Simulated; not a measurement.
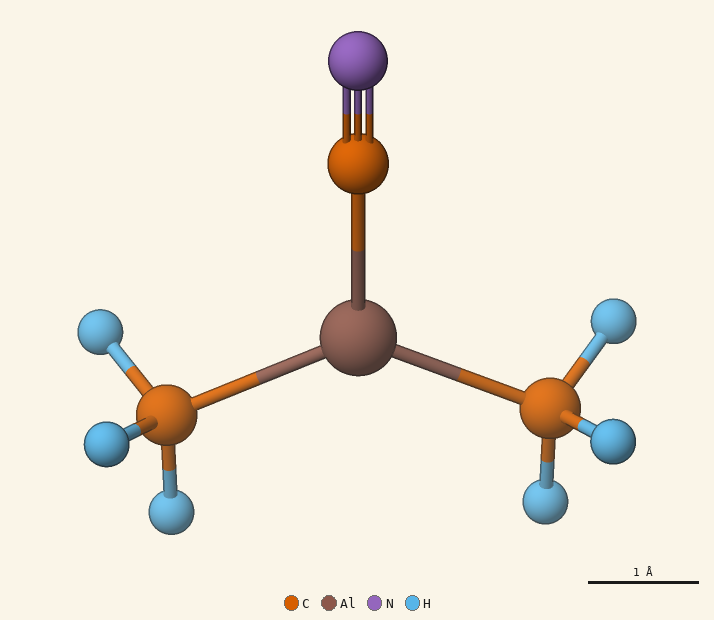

Starting geometry of the run.

The calculation was set up as follows.

```yaml
crystal:
  periodic: [false, false, false]
  atoms:
    - {symbol: C, position_ang: [-1.803385, -0.265527, 0.296602]}
    - {symbol: Al, position_ang: [0.033137, 0.158665, -0.153845]}
    - {symbol: C, position_ang: [1.672470, -0.628809, 0.515599]}
    - {symbol: C, position_ang: [0.264438, 1.588228, -1.463598]}
    - {symbol: N, position_ang: [0.400704, 2.432931, -2.238525]}
    - {symbol: H, position_ang: [-1.889941, -1.070391, 1.029639]}
    - {symbol: H, position_ang: [-2.313694, 0.615904, 0.698704]}
    - {symbol: H, position_ang: [-2.361374, -0.559952, -0.598307]}
    - {symbol: H, position_ang: [2.294914, -0.989355, -0.309537]}
    - {symbol: H, position_ang: [1.498874, -1.461529, 1.200537]}
    - {symbol: H, position_ang: [2.269357, 0.122734, 1.043331]}
basis:
  gaussian: {orbitals: def2-SVP}
hamiltonian: {xc: {name: revPBE}}
md: {timestep: 1 fs, n_steps: 50, ensemble: nvt_nose_hoover, temperature: 300, initial_velocities: maxwell_boltzmann, seed: 835}
```

It was started with:

```sh
dft run in.yaml --threads 4 --pin off --events-out ev --progress --plain --max-ram 10444MiB
```

Output (its end):

```
mean field -11287.47087766 eV, -414.8069038314 hartree, gradient 1.5e-5 eV, S^2 0.000000; 1 other end points of the search recorded, 0 dependent functions left out
the calculation of the forces begins
reference -11287.47092527 eV, -414.8069055811 hartree; 22, 22 occupied and 82, 82 virtual orbitals, 1187 factors
md step    50: t =    50.00 fs  T =   152.2 K  F+E_penalty+E_count = -11287.47087766 eV  E_kin = 0.177113 eV  conserved = -11287.31139728 eV  (29 SCF iters)
Total energy: -11287.47092527 eV, -414.8069055811 hartree
Atom 0 at    -1.850517    -0.399663     0.264694 Å, force    -0.553311     0.878754    -0.273991 eV/Å
Atom 1 at     0.006259     0.252716    -0.018722 Å, force     0.172471     0.165683    -0.719725 eV/Å
Atom 2 at     1.693194    -0.685057     0.423052 Å, force     0.063276    -0.771616     0.522197 eV/Å
Atom 3 at     0.280881     1.742878    -1.375105 Å, force     0.274817     0.959824    -2.223341 eV/Å
Atom 4 at     0.464755     2.349182    -2.406337 Å, force    -0.462993    -1.416591     2.712786 eV/Å
Atom 5 at    -1.873706    -1.287528     0.942781 Å, force    -0.205590     0.329792    -0.081934 eV/Å
Atom 6 at    -2.543191     0.453318     0.627935 Å, force     0.714517    -1.102874    -0.189956 eV/Å
Atom 7 at    -2.277687    -0.700176    -0.745951 Å, force     0.316517     0.114232     0.635071 eV/Å
Atom 8 at     2.166508    -1.022141    -0.534129 Å, force    -0.237613     0.022195     0.024150 eV/Å
Atom 9 at     1.463918    -1.650797     1.022331 Å, force     0.502129     1.226837    -0.479132 eV/Å
Atom 10 at     2.510445    -0.063195     0.894900 Å, force    -0.584221    -0.406237     0.073875 eV/Å
Dipole moment:    -0.140998    -0.539626     0.674466 e Å
```

The run converged.

Timing: the run behind this (11 atoms in its input) took 49 s of wall time on 4 threads of Arm Neoverse V1. The host was shared, and the program was a development build.
